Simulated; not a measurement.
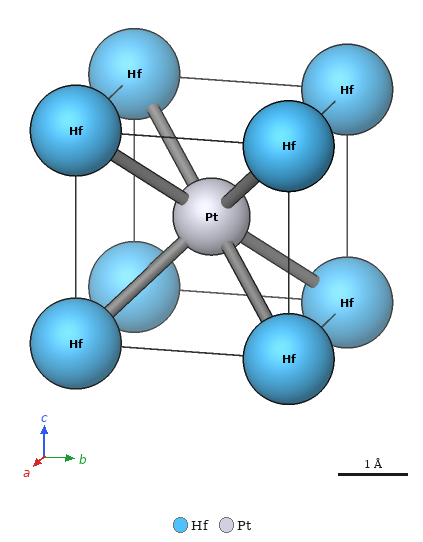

**Figure 1.** The input geometry (ball-and-stick view of the cell of the calculation, seen slightly off an axis). An atom can appear more than once, as a periodic image. Near neighbours in the periodic cell (some may lie outside the picture): Hf has 8 Pt at 2.80 Å; Pt has 8 Hf at 2.80 Å.

# Single-point calculation, with input and output: HfPt

System: HfPt (2 atoms in the cell).
Method: DFT r2SCAN, scalar-relativistic, plane waves, PAW, no spin polarisation.

It belongs to a series of runs on one base structure; here: bands on a fine mesh, Fermi surface.

**The input**
```yaml
crystal:
  lattice:
    - [3.2299978593, 0.0, 0.0]
    - [0.0, 3.2299978593, 0.0]
    - [0.0, 0.0, 3.2299978593]
  atoms:
    - { symbol: Hf, position: [0.0, 0.0, 0.0] }
    - { symbol: Pt, position: [0.5, 0.5, 0.5] }
basis:
  ecutwfc: 500
  ecutrho_ratio: 4
kpoints:
  mp_grid: { grid: [10, 10, 10] }
hamiltonian:
  xc: r2scan
scf:
  occupations: { method: gaussian, width: 0.05 }
output:
  forces: true
  stress: true
  eigenvalues: true
  eigenstates:
    nscf_kmesh: { grid: [18, 18, 18] }
    de_dk: true
    e_range: [-2.5, 2.5]
  write_density: true
  write_potential: true
  elf: true
  volumetric_format: npy
```

Hardware: 4 threads of Arm Neoverse V2, 24 GiB of memory available, shared host.

Run as:
```bash
dft run input.yaml --threads 4 --pin off --max-ram 9216MiB --backend cpu --events-out ev --progress --plain --runs-dir out
```

**The program's output**
```
Engine: dft, aarch64-unknown-linux-gnu
Pseudopotentials: kind: paw
Pseudopotential: Hf, paw, valence charge 26, recommended cutoff 500 eV (meta_gga), Hf.paw
Pseudopotential: Pt, paw, valence charge 18, recommended cutoff 500 eV (meta_gga), Pt.paw
Functional definition: r2SCAN
  parameter k0 = 0.174
  parameter k1 = 0.065
  parameter a1 = 4.9479
  exchange = r2scan_x(k0 = k0, k1 = k1, a1 = a1)
  correlation = r2scan_c
Crystal: 2 atoms, lattice volume = 33.698 Å³
Basis set: ecut = 500 eV, 847 PW (Γ), exchange–correlation on 96×96×96 points (64 copies of the dense FFT grid, shifted against one another)
Bands: 27, of which v1, the nominal top of the filled ones, is band 22 counted from 1 (21 counted from 0)
Symmetry: 48 space group operations
Space group: Pm-3m (ITA 221), of the structure as read, at distance tolerance 3.2e-5 Å
k-points: 56 of 1000
Non-local potential: Hf, projectors of the file, l = 0: 3, l = 1: 2, l = 2: 2, l = 3: 3
Non-local potential: Pt, projectors of the file, l = 0: 3, l = 1: 2, l = 2: 2, l = 3: 1
PAW form: soft (Blöchl's): semilocal exchange-correlation on the pseudo side does not see the compensation charge
PAW frozen core: Hf, regenerated for the run's functional (the file was generated under x = pbe(κ = 0.804, μ = 0.2195149727645171), c = pbe(β = 0.06672455060314922))
PAW frozen core: Pt, regenerated for the run's functional (the file was generated under x = pbe(κ = 0.804, μ = 0.2195149727645171), c = pbe(β = 0.06672455060314922))
PAW one-centre angular grid: Hf, 974 points (default); XC on 160 Gauss nodes
PAW one-centre angular grid: Pt, 590 points (default); XC on 160 Gauss nodes
Initial density: superposition of atomic densities (neutral atoms: chi_scale 0, normalization atom), corrected by the library's trained network
Initial wavefunctions: pseudopotential atomic-orbital guess
Functional: x = r2scan, c = r2scan; τ floored in thin density (d = 2e-4 eV/Å³)
SCF iter   1: F=—  HF=-28271.734664 eV  |F-HF|=—  |Δ(HF+E_count)|=         —  Δρ=1.34e-2  dr2=8.61e-2  dr2_τ=5.42e-2  ethr=1.77e-3  ⟨swp⟩=5.7  Hψ=5567  notcnv=0
preconditioner: auto → Resta (q_TF=auto, 2.852 Å⁻¹)  ε∞=6.2  [insulator: Δε(μ)=0.054 eV  Ē_g=16.327 eV  σ=0.050 eV  W_gap=0.51  n_scr=18 (ndim 8)  ℏωp=37.3 eV  f_vac=0.000  D(μ)=1.12/eV (n_scr^D=6)  ε∞_Penn≈6.2]
SCF iter   2: F=—  HF=-28271.737848 eV  |F-HF|=—  |Δ(HF+E_count)|=   3.18e-3  Δρ=4.29e-3  dr2=6.93e-3  dr2_τ=3.44e-3  ethr=1.96e-4  ⟨swp⟩=2.0  Hψ=3000  notcnv=0  defer=32
preconditioner: auto → Kerker (q_TF=auto, 2.852 Å⁻¹)  [metal: Δε(μ)=0.041 eV  Ē_g=16.146 eV  σ=0.050 eV  W_gap=0.43  n_scr=18 (ndim 8)  ℏωp=37.3 eV  f_vac=0.000  D(μ)=1.28/eV (n_scr^D=6)]
SCF iter   3: F=—  HF=-28271.739090 eV  |F-HF|=—  |Δ(HF+E_count)|=   1.24e-3  Δρ=2.85e-3  dr2=2.28e-3  dr2_τ=2.42e-4  ethr=1.58e-5  ⟨swp⟩=2.0  Hψ=2110  notcnv=0  defer=32
SCF iter   4: F=—  HF=-28271.739321 eV  |F-HF|=—  |Δ(HF+E_count)|=   2.31e-4  Δρ=1.10e-3  dr2=4.25e-4  dr2_τ=4.42e-5  ethr=5.18e-6  ⟨swp⟩=2.6  Hψ=2553  notcnv=0  defer=32
SCF iter   5: F=—  HF=-28271.739312 eV  |F-HF|=—  |Δ(HF+E_count)|=   9.28e-6  Δρ=3.10e-4  dr2=2.07e-5  dr2_τ=2.68e-6  ethr=9.66e-7  ⟨swp⟩=2.0  Hψ=2468  notcnv=0  defer=32
SCF iter   6: F=—  HF=-28271.739321 eV  |F-HF|=—  |Δ(HF+E_count)|=   8.96e-6  Δρ=4.32e-5  dr2=3.51e-7  dr2_τ=1.75e-7  ethr=4.71e-8  ⟨swp⟩=2.2  Hψ=2700  notcnv=0  defer=32
SCF iter   7: F=—  HF=-28271.739326 eV  |F-HF|=—  |Δ(HF+E_count)|=   5.07e-6  Δρ=1.52e-5  dr2=7.61e-8  dr2_τ=7.49e-9  ethr=7.97e-10  ⟨swp⟩=2.0  Hψ=2719  notcnv=0  defer=32
SCF iter   8: F=—  HF=-28271.739326 eV  |F-HF|=—  |Δ(HF+E_count)|=   1.44e-8  Δρ=2.94e-6  dr2=1.76e-9  dr2_τ=4.87e-10  ethr=1.73e-10  ⟨swp⟩=2.0  Hψ=2268  notcnv=0  defer=32
SCF iter   9: F=—  HF=-28271.739326 eV  |F-HF|=—  |Δ(HF+E_count)|=   1.33e-9  Δρ=9.57e-7  dr2=1.78e-10  dr2_τ=1.65e-11  ethr=4.00e-12  ⟨swp⟩=2.5  Hψ=2561  notcnv=0  defer=32
SCF iter  10: F=—  HF=-28271.739326 eV  |F-HF|=—  |Δ(HF+E_count)|=  3.27e-11  Δρ=1.59e-7  dr2=1.08e-11  dr2_τ=2.63e-12  ethr=1.00e-12  ⟨swp⟩=2.5  Hψ=2299  notcnv=0  defer=32
SCF iter  11: F=-28271.739326 eV  HF=-28271.739326 eV  |F-HF|=0.00e0  |Δ(HF+E_count)|=  3.64e-12  Δρ=4.81e-8  dr2=6.37e-13  dr2_τ=2.42e-14  ethr=1.00e-12  ⟨swp⟩=7.2  Hψ=6967  notcnv=0
SCF 1 converged in 11 iterations: F = -28271.739326 eV  dr2 = 6.37e-13
  greatest PAW one-centre occupation: 1.000 electrons in one spin orbital (limit 2), on the Pt atom at site 1 (counted from 0), in its partial waves of l = 0
```

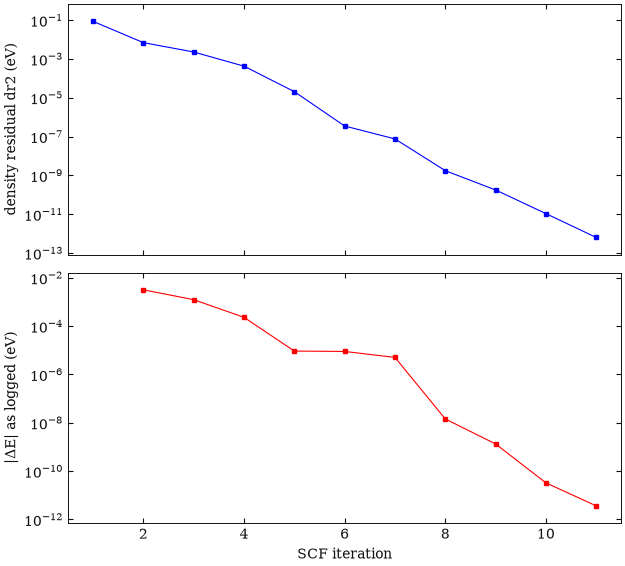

**Figure 2.** Convergence of the self-consistent field: density residual dr2 and size of the energy change against the SCF iteration. The residual falls at every step.

```
NSCF: frozen V_eff on 220 k-points
SCF converged after 11 iterations
Free energy (F): -28271.739326 eV
Harris-Foulkes:  -28271.739326 eV  (|F-HF|=0.00e0)
Internal energy: -28271.737402 eV  (E = F + TS)
E sigma→0 (E₀):  -28271.738364 eV
Entropy (-TS):   -0.001924 eV (-0.962 meV/atom)
Fermi energy:    24.510123 eV
--- Per-component energies (eV) ---
  E_band       = -17.441656
  E_kinetic    = 1068.437468
  E_local      = -6091.081576  (includes V_loc(G=0)·N_el)
  E_nonlocal   = -1047.462828
  E_hartree    = 2766.226481
  E_xc         = -537.183729
  E_vxc        = -636.843273  (∫ρ·V_xc dr)
  E_paw        = -16433.138039  (= ΣΔE_a)
  E_vpaw       = 1120.317555  (= ΣTr[D̂ρ^β])
  E_aug_tail   = 0.000139  (compensation charges beyond the density's cutoff)
  E_vtau       = 36.737896  (kinetic-family band-sum trace: ∫τ·v_τ [+ j·A + Jᵃ·Aᵃ] dr)
  E_ewald      = -7997.625346
  E_core_change = 0.090027  (= ΣΔE_core)
  E_smearing   = -0.001924  (= −TS)
  E_closure    = 0.000000  (closes the sum)
  Σ components = -28271.739326   (vs F -28271.739326, Δ=0.00e0)
--- Forces (eV/Å), atoms counted from 1 ---
  atom   1  Hf    -0.00000000     0.00000000     0.00000000
  atom   2  Pt     0.00000000    -0.00000000    -0.00000000
  max |Σ_I F_I| component: 1.90e-28 eV/Å
--- Stress (GPa, compression-positive) ---
       17.543449       0.000000       0.000000
        0.000000      17.543449       0.000000
        0.000000       0.000000      17.543449
  P = ⅓ Tr σ = 17.5434 GPa (175.434 kbar)
--- Band table (eV; the first three rows and the last of 56) ---
  k-point 0: bands = ["-76.7981", "-39.8553", "-30.4133", "-30.4133", "-30.4133", "-7.7260", "-7.7260", "-7.7260", "11.7544", "11.7544", "11.7544", "11.7674", "11.7674", "11.7674", "11.7794", "14.2580", "17.7284", "17.7284", "20.6517", "20.6517", "20.6517", "25.7327", "25.7327", "29.6885", "29.6885", "29.6885", "31.9263"]
  k-point 1: bands = ["-76.7980", "-39.8539", "-30.4176", "-30.4128", "-30.4128", "-7.7670", "-7.7243", "-7.7243", "11.7512", "11.7555", "11.7555", "11.7629", "11.7679", "11.7679", "11.7773", "14.4901", "17.8230", "17.8831", "20.6218", "20.6218", "20.7017", "25.4988", "25.7879", "28.7003", "28.7003", "29.5555", "31.1319"]
  k-point 2: bands = ["-76.7977", "-39.8502", "-30.4288", "-30.4116", "-30.4116", "-7.8730", "-7.7199", "-7.7199", "11.7431", "11.7517", "11.7562", "11.7562", "11.7716", "11.7716", "11.7718", "15.1571", "18.0922", "18.2923", "20.5501", "20.5501", "20.8379", "24.8838", "25.7324", "27.3324", "27.3324", "29.2093", "29.8135"]
  k-point 55: bands = ["-76.7943", "-39.8043", "-30.4540", "-30.4540", "-30.4540", "-8.0431", "-8.0431", "-8.0431", "11.7428", "11.7520", "11.7520", "11.7520", "11.7831", "11.7831", "11.7831", "19.3055", "19.3055", "19.3055", "21.5426", "21.5426", "21.5426", "22.3482", "22.3482", "27.0824", "30.5082", "30.5082", "33.6716"]
--- Fermi surface from the table of eigenstates, both spin states counted (twice the sheets' area in a run without spin) ---
  How far the three rows differ hints at the mesh's error and does not bound it.
  reading                E - E_F (eV)   area (Å⁻²)  resistivity times mean free path along x, y, z (Ω·m²), under one mean free path over the surface
  by tetrahedra               -0.0517       45.735  6.6845e-16  6.6845e-16  6.6845e-16
  by the states' slopes       -0.0545       45.244  6.7570e-16  6.7570e-16  6.7570e-16
  on every second point       -0.0455       43.839  6.9736e-16  6.9736e-16  6.9736e-16
```

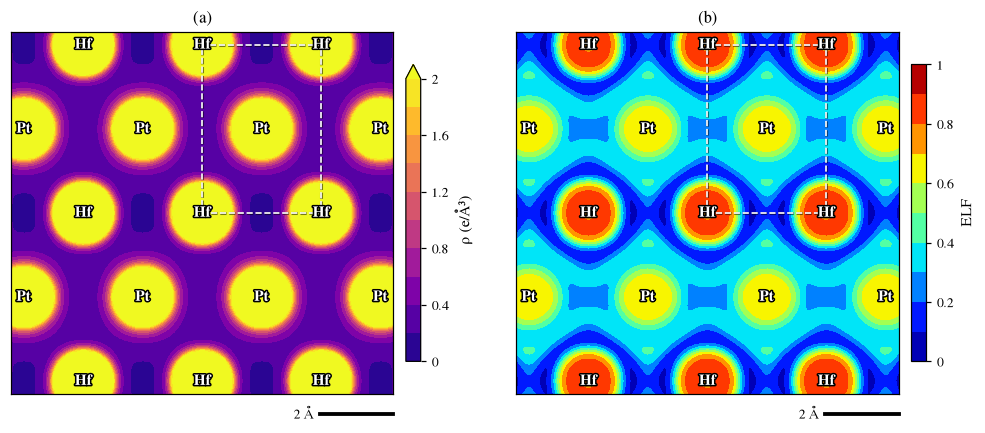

**Figure 3.** (a) valence charge density (pseudo); (b) electron localisation function on the (011) plane of the conventional cell. Atoms in the plane: Hf and Pt. Hf–Pt (2.80 Å): ρ at the midpoint is about 0.34 e/Å³; the ELF is about 0.30 at the midpoint (no localised pair between them). Away from the nuclei the density in this plane falls to 0.16 e/Å³ at its lowest. The strong features right at Hf and Pt lie inside the PAW spheres (semicore, d or f shells) and say nothing about bonding. The fields are those of the smooth PAW valence density.

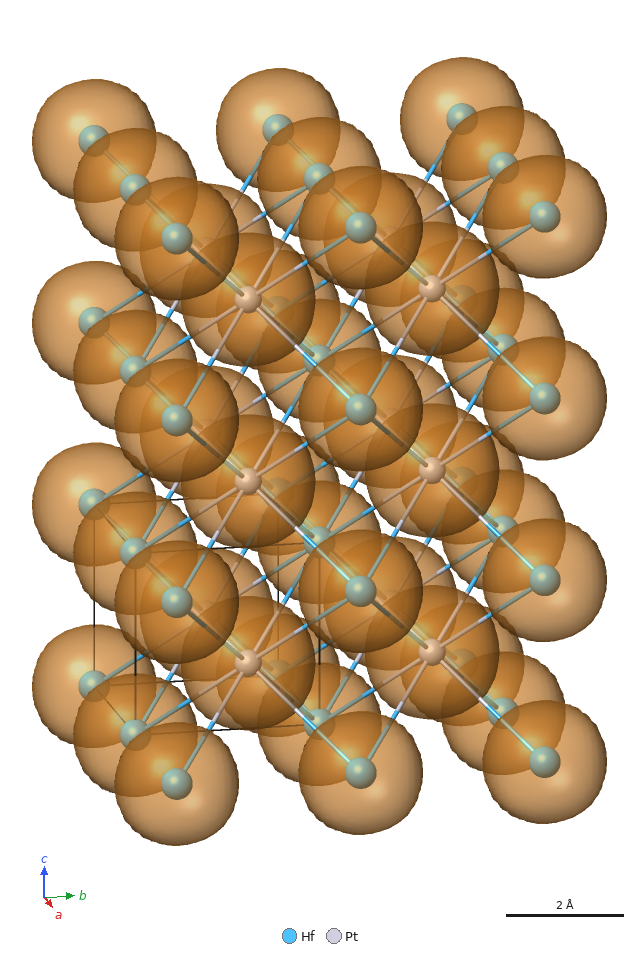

**Figure 4.** Isosurface of the valence charge density (pseudo) at 0.5 e/Å³ (orange), seen slightly off an axis. Sticks mark near contacts. The outline is the cell set on symmetry axes. At this value the density breaks into separate islands; it holds about 85 % of the electrons treated as valence (semicore included). It is pinched off along the Hf–Pt (2.80 Å) contacts. On the grid the lowest density along these lines, outside the cores, is 0.32 e/Å³ (Hf–Pt, 2.80 Å).

**Results in brief**

- outcome: converged
- space group (tolerance 0.01 Å): Pm-3m (221)
- electrons treated: 44
- free energy: −28271.7393 eV
- Fermi energy: 24.510 eV
- gap on the k-point mesh: none (metallic)
- pressure: 17.54 GPa
- largest force (length of the vector): under 0.001 eV/Å
- wall time: 6 s (CPU time 21 s)
- peak memory: 0.46 GiB

Spin–orbit coupling is left out, which matters for Hf and Pt. The cell is under a pressure of 17.5 GPa at this level, so it is not at its equilibrium volume.
